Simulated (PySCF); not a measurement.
# AlNH4 (AlH2(NH2)): PBE/STO-6G

What is the vertical singlet–triplet gap of AlNH4 (AlH2(NH2)) at PBE/STO-6G? 

Program for the calculation: PySCF 2.14.0.

5 further runs of the same task are left out: 5 set aside as unsound or not needed.

### Step 1. The structure to begin with

The species is AlNH4 (6 atoms), meant as a singlet with charge 0. As SMILES, `[H][Al]([H])[NH2]`. Geometry: a GFN2-xTB relaxation, a rough one for these elements and not checked as a minimum.

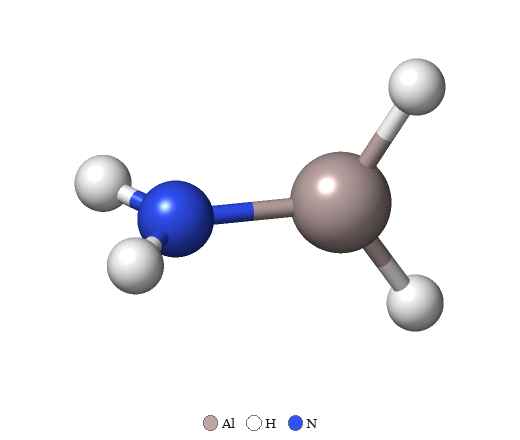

The structure, seen from a chosen angle (aluminium light grey, hydrogen white, nitrogen blue).

### Step 2. A single-point energy at PBE/STO-6G

calc.py reads:

```python
from pyscf import gto, dft

mol = gto.Mole()
mol.atom = '''
Al   0.411220   0.709780   0.004090
H    1.951140   0.754090   0.040220
H   -0.317540   2.068550  -0.020570
N   -0.477760  -0.827010  -0.006690
H   -0.803830  -1.337930  -0.819770
H   -0.763230  -1.367490   0.802720
'''
mol.max_memory = 1860
mol.charge = 0
mol.verbose = 3
mol.basis = 'sto-6g'
mol.build()

calc0 = dft.RKS(mol)
calc0.xc = 'pbe'
calc0.conv_tol = 1e-10
calc0.grids.level = 5
calc0.kernel()
if not calc0.converged:
    calc0 = calc0.newton().run(calc0.mo_coeff, calc0.mo_occ)

etot = calc0.e_tot
print('E(%s) = %.9f' % ('PBE', etot))
```

Command:

```console
$ OMP_NUM_THREADS=1 python calc.py
```

What it wrote:

```text
converged SCF energy = -298.199423250182
E(PBE) = -298.199423250
```

It took 3.6 s on 1 thread of Arm Neoverse V1, shared host; peak memory 0.19 GiB.

### Step 3. The triplet at the same level

run.py reads:

```python
from pyscf import gto, dft

system = gto.M(
    atom='''
Al   0.411220   0.709780   0.004090
H    1.951140   0.754090   0.040220
H   -0.317540   2.068550  -0.020570
N   -0.477760  -0.827010  -0.006690
H   -0.803830  -1.337930  -0.819770
H   -0.763230  -1.367490   0.802720
''',
    basis='sto-6g',
    spin=2,
    verbose=3,
    charge=0,
    max_memory=1860,
)

myscf = dft.UKS(system)
myscf.xc = 'pbe'
myscf.grids.level = 5
myscf.conv_tol = 1e-10
myscf.kernel()
if not myscf.converged:
    myscf = myscf.newton().run(myscf.mo_coeff, myscf.mo_occ)

energy = myscf.e_tot
print(f'total energy: {energy:.8f} hartree')
```

Command:

```console
$ OMP_NUM_THREADS=1 python run.py
```

What it wrote:

```text
WARN: HOMO 0.0395609243422063 >= LUMO -0.282753975820211

WARN: HOMO 0.15644358513291 >= LUMO 0.00307920335443834

WARN: HOMO 0.153033857084203 >= LUMO -0.0883319683763438

WARN: HOMO 0.146123681797965 >= LUMO -0.0902473510462767

WARN: HOMO 0.14847287707167 >= LUMO -0.094726900149802

WARN: HOMO 0.147150394156866 >= LUMO -0.0949768030856799

WARN: HOMO 0.147215067794806 >= LUMO -0.0951937212983801

WARN: HOMO 0.147217765589048 >= LUMO -0.0952067076336508

WARN: HOMO 0.147217786737425 >= LUMO -0.0952096406156088

WARN: HOMO 0.147217638941751 >= LUMO -0.0952062751257596

WARN: HOMO 0.147217983057531 >= LUMO -0.0952063629230124

WARN: HOMO 0.147218293162668 >= LUMO -0.0952079437779344

converged SCF energy = -297.998089929353  <S^2> = 2.0008355  2S+1 = 3.0005569
total energy: -297.99808993 hartree
```

Wall time 5.7 s (1 thread of Arm Neoverse V1, shared host); peak memory 0.2 GiB.

### Step 4. Outcome

Level: PBE/STO-6G.

```
                                        quantity          value
                           singlet: total energy  -298.19942 Eh
                          singlet: dipole moment         0.58 D
                            singlet: HOMO energy       -0.62 eV
                            singlet: LUMO energy        3.20 eV
                          singlet: HOMO–LUMO gap        3.82 eV
                           triplet: total energy  -297.99809 Eh
                          triplet: dipole moment         3.08 D
                                   triplet: ⟨S²⟩          2.001
vertical energy of the triplet above the singlet       5.479 eV
```

At this shape the triplet lies 5.48 eV (529 kJ/mol) above the singlet. In a minimal basis such a difference can be off by several eV, whatever the method.
